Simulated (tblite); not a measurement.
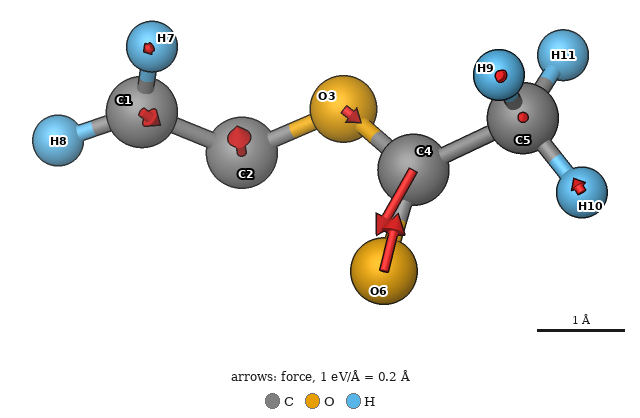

Starting geometry of C$_{4}$H$_{5}$O$_{2}$ (multiplicity 2) with the computed forces as red arrows. The picture is a ball-and-stick view, seen at a tilt.

These are results of GFN2-xTB geometry optimisation, gas phase in tblite 0.8.0, not measurements. 

**Is this structure relaxed? If not, where do the atoms go?**

It isn't relaxed: the largest force vector, on C4, is 4.42 eV/Å. The final displacements have little in common with the starting forces (cosine between the two patterns 0.21). After 77 geometry steps the energy has fallen by 64.9 kJ/mol. H7 moves most after the best rigid fit: 0.95 Å. By element the largest moves are H 0.95 Å, O 0.72 Å, C 0.57 Å. Some distances before and after: C4–O6 1.261 → 1.200 Å, C2–O3 1.374 → 1.318 Å, C1–C2 1.335 → 1.298 Å, C5–H10 1.119 → 1.087 Å. Bond angles that change, for instance: C1–C2–O3 118.1° → 140.0°, O3–C4–C5 120.9° → 110.1°, C2–C1–H7 114.3° → 122.8°. Among other motions, groups turn about C2–O3 by about 55°.

Time and hardware: the GFN2-xTB geometry optimisation behind this (11 atoms in its input) needed 0.46 s of wall time on one thread of Arm Neoverse N1, with a peak memory of 0.18 GiB. The host was shared with other jobs, which can slow a run.
